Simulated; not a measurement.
**H$_{6}$O$_{2}$SSi$_{2}$: density, localisation and related maps**

The calculation's input:

```
crystal:
  periodic: [false, false, false]
  atoms:
    - {symbol: O, position_ang: [2.054539, 0.513758, -1.199802]}
    - {symbol: O, position_ang: [1.994664, -0.201342, 1.465903]}
    - {symbol: S, position_ang: [-0.179199, -1.409203, -0.363664]}
    - {symbol: Si, position_ang: [1.830159, -0.694851, -0.101171]}
    - {symbol: Si, position_ang: [1.108092, 0.531844, 2.669468]}
    - {symbol: H, position_ang: [1.392163, 1.210487, -1.239537]}
    - {symbol: H, position_ang: [2.878151, -1.698640, -0.367295]}
    - {symbol: H, position_ang: [-0.201963, -2.078253, 0.810354]}
    - {symbol: H, position_ang: [2.048184, 0.945721, 3.746212]}
    - {symbol: H, position_ang: [0.104829, -0.426428, 3.222247]}
    - {symbol: H, position_ang: [0.394332, 1.731194, 2.136202]}
basis:
  gaussian:
    orbitals: def2-SVPD
hamiltonian:
  xc: {name: PBE0}
output:
  forces: true
  orbitals: {seedname: orbitals}
```

Command:

```sh
dft run input.yaml --threads 2 --pin off --max-ram 4350MiB --events-out events.jsonl --progress --plain --runs-dir runs
```

Geometry: PBE0-D3(BJ)/def2-SVP.

Method: isolated molecule in a Gaussian basis; Kohn-Sham density functional theory, functional PBE0.

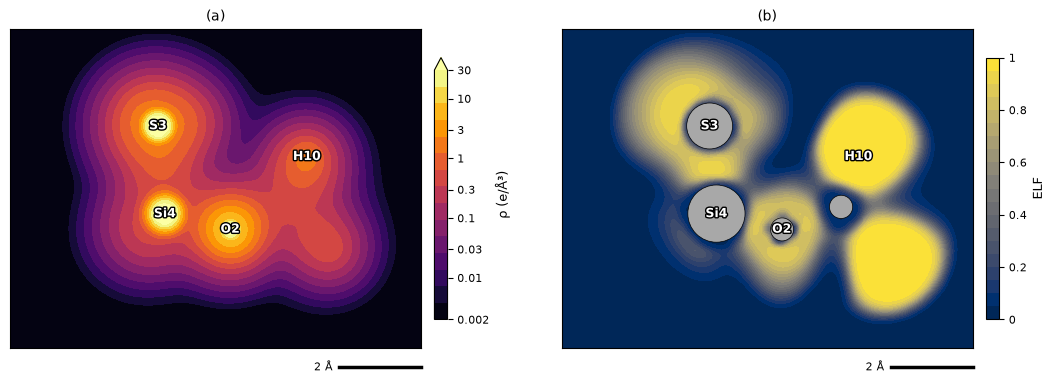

Figure 1. (a) total electron density; (b) ELF on the plane of atoms O2, Si4 and S3. Grey discs cover the atomic cores in the ELF map.

Read the bonding off the picture.

Answer. The plane passes through O, S, Si and H nuclei. Si–O (1.65 Å): ρ is about 1.1 e/Å³ halfway; the ELF peaks at about 0.85 between the atoms; a shared but strongly polarised pair. Si–S (2.15 Å): the density is about 0.82 e/Å³ at the midpoint; the ELF peaks at about 0.95 between the atoms; localised, covalent bonding. The ELF also peaks beside O2 and S3, away from the bonds: lone-pair regions.

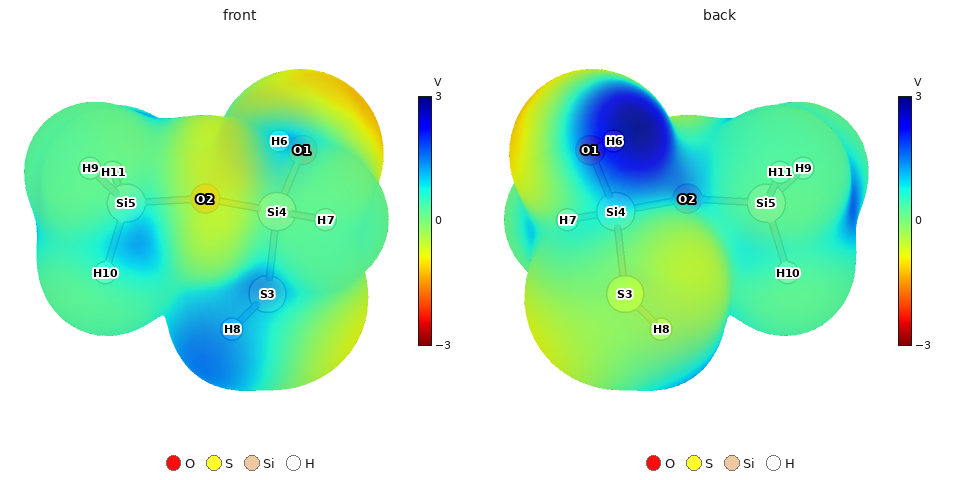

Figure 2. The electrostatic potential painted on the density surface at 0.002 e/bohr³, seen from the front and from behind; red is negative and blue positive.

Which sites attract a positive test charge, and which a negative one?

Answer. A positive charge is drawn to the negative regions and a negative charge to the positive ones. The most negative region (about −1.2 V) lies over O1, the most positive (about +2.7 V) over H6. O1 is a likely acceptor of a hydrogen bond.

The run behind this (11 atoms in its input) took 7.8 s of wall time on 2 threads of Intel Xeon Platinum 8375C (Ice Lake). The host was shared, and the program was a development build.
